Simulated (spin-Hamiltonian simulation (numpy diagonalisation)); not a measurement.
# EPR of Cr³⁺ as the crystal turns

Each point is a computed resonance of Cr³⁺ at 9.5 GHz for one direction of the field in the zx plane; larger points absorb more strongly. Spin S = 3/2; g = 1.9707; D = 987 MHz; A(⁵³Cr) = 42.6 MHz.

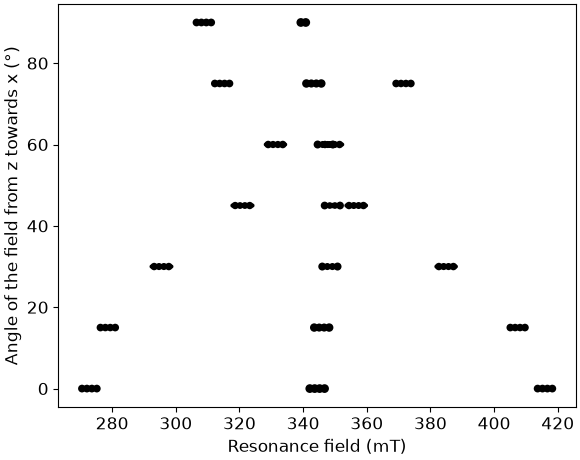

A spin of 3/2 has three allowed transitions in a strong field; where the zero-field splitting mixes the levels, further weak ones appear. With the field along z the lines run from 270.5 to 418.3 mT.
